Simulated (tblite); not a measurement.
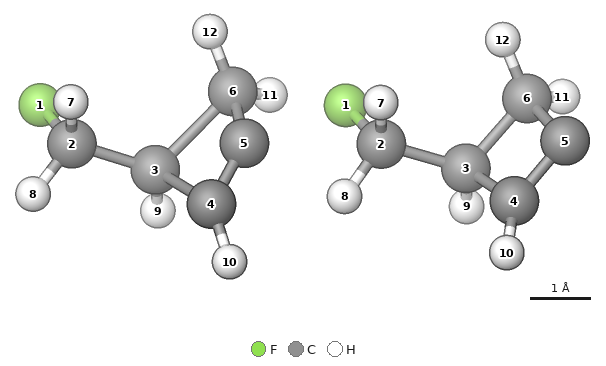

Two geometries of C$_{5}$H$_{6}$F (multiplicity 2), drawn at one scale. One is the start of a relaxation, the other its converged end. A ball-and-stick model, seen at a tilt.

Level of theory: GFN2-xTB geometry optimisation, gas phase in tblite. 

Which one is relaxed?

Answer. The right one is the relaxed one. The energy falls by 334.2 kJ/mol in 36 geometry steps. H10 moves most after the best rigid fit: 0.46 Å. By element the largest moves are H 0.46 Å, C 0.33 Å, F 0.06 Å. Near-neighbour distances that change, for instance: C3–C4 1.816 → 1.523 Å, C3–C6 1.845 → 1.556 Å, C5–C6 1.350 → 1.501 Å, C4–C5 1.259 → 1.321 Å. Among the angles between lasting bonds that change: C4–C5–C6 138.7° → 98.1°, C3–C4–C5 70.1° → 90.9°, C3–C6–C5 67.5° → 83.3°. Cost: 0.15 s on 1 thread of Arm Neoverse V1, with other jobs on the host.
